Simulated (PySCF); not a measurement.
# C3H7Cl2In (SMILES CC[CH2][In]([Cl])[Cl]): what the fields show

```xyz
13

In    1.2528    1.9640    0.7513
Cl    3.5997    2.0920    0.8096
Cl    0.3294    4.1235    0.6860
C     0.1173    0.1332    0.7371
C    -0.2602   -0.3487   -0.6607
C    -1.0367   -1.6589   -0.6237
H    -0.7768    0.3233    1.3521
H     0.7370   -0.6093    1.2640
H     0.6464   -0.4835   -1.2754
H    -0.8609    0.4177   -1.1799
H    -1.9750   -1.5502   -0.0571
H    -1.2949   -1.9994   -1.6382
H    -0.4475   -2.4558   -0.1429
```

Geometry: PBE0-D3(BJ)/def2-SVP; core potentials replace the inner electrons of In.

Computed with PySCF 2.14.0, wB97X-D/def2-SVPD, SCF density, gas phase, scalar-relativistic core potentials on the heavy atoms.

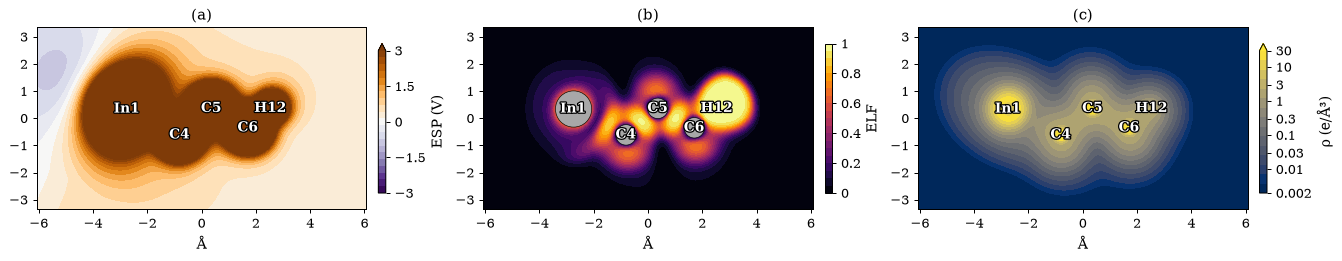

Figure 1. (a) electrostatic potential; (b) ELF; (c) electron density on the plane of atoms C4, C5 and C6. Grey discs cover the atomic cores in the ELF map.

> Describe what can be read from this map.

The plane passes through In, C and H nuclei. C–C (1.52 Å): ρ is about 1.6 e/Å³ halfway; the ELF peaks at about 0.95 between the atoms; a covalent bond. C–In (2.15 Å): ρ is about 0.66 e/Å³ halfway; the ELF peaks at about 0.90 in the valence shell of C, 0.7 Å from its nucleus, and drops to about 0.20 between the two atoms. C–H (1.10 Å): ρ is about 1.9 e/Å³ halfway; the ELF climbs to about 1 towards the hydrogen, as it does in any bond to H; an ordinary covalent bond to hydrogen. In this plane, outside the dense part of the molecule, the potential is most negative (−0.8 V) near Cl3, which lies off the plane.

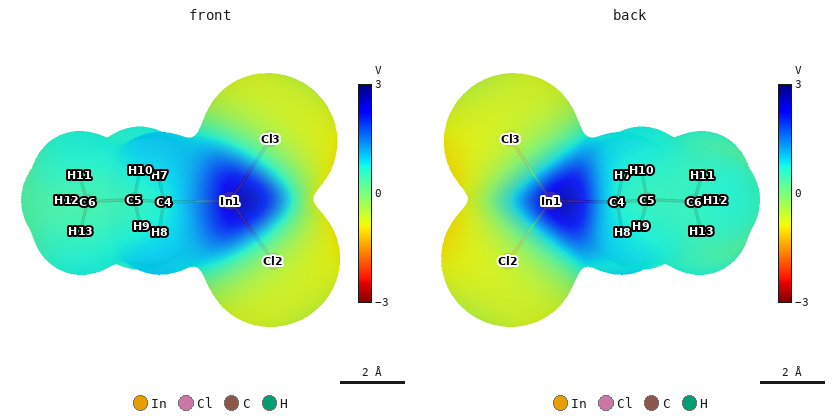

Figure 2. The molecular electrostatic potential painted on the density surface at 0.001 e/bohr³, seen from the front and from behind; the colour scale runs from red (negative) to blue (positive).

> Where is the surface potential most negative and most positive?

The most negative region (about −1.0 V) lies over Cl2 and Cl3, the most positive (about +2.6 V) over In1.

> How polar is the molecule by this calculation?

Its dipole moment is 4.61 D.

Time and hardware: the TDDFT wB97X-D/def2-SVPD run behind this (13 atoms in its input) took 2.8 min of wall time on one thread of Arm Neoverse V1, with a peak memory of 1.1 GiB. The host was shared with other jobs.
